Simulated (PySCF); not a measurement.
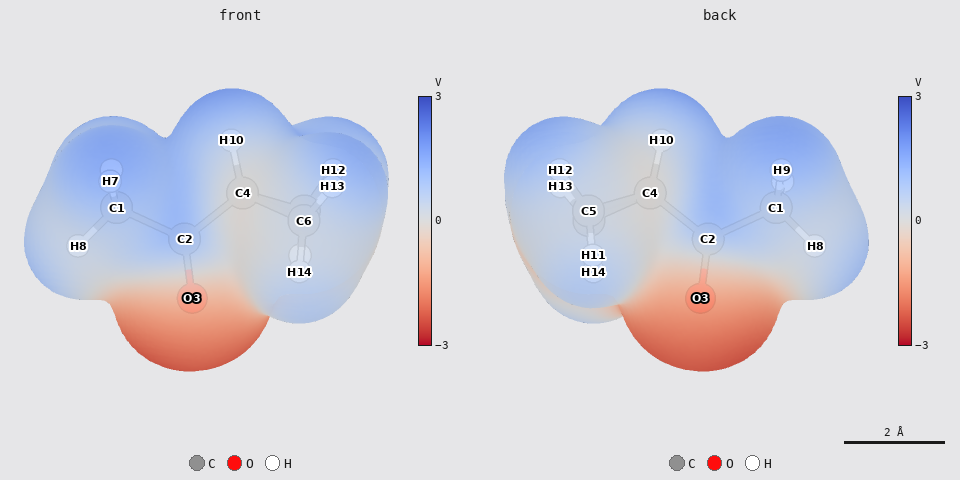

The picture shows: C5H8O. The molecular electrostatic potential painted on the density surface at 0.004 e/bohr³, seen from the front and from behind; the colour scale runs from red (negative) to blue (positive).

Geometry: PBE0-D3(BJ)/def2-SVP.

Computed with PBE0/pcSseg-1, SCF density, in a chloroform solvent model, non-relativistic (PySCF 2.14.0).

```xyz
14

C     2.1021    0.1879    0.3816
C     0.7230    0.6126   -0.0492
O     0.4628    1.7577   -0.3451
C    -0.3185   -0.4551   -0.0956
C    -1.3708   -0.3317   -1.1753
C    -1.7353   -0.0383    0.2304
H     2.0642   -0.2490    1.3925
H     2.7803    1.0498    0.3723
H     2.4830   -0.5970   -0.2911
H    -0.0038   -1.4607    0.1949
H    -1.2494    0.5204   -1.8494
H    -1.7257   -1.2569   -1.6353
H    -2.3527   -0.7523    0.7807
H    -1.8598    1.0122    0.5060
```

### Describe the electrostatic potential map.

The most negative region (about −2.3 V, or −53 kcal/mol for a unit charge) lies over O3, the most positive (about +1.6 V, or +37 kcal/mol for a unit charge) over H10. O3 is a likely acceptor of a hydrogen bond.

### How polar is the molecule by this calculation?

Its dipole moment is 3.58 D.

Time and hardware: the PBE0/pcSseg-1 NMR shielding run behind this (14 atoms in its input) took 17 s (wall time) on one thread of AMD EPYC 7B13, with a peak memory of 0.79 GiB. The host was shared with other jobs, which can slow a run.
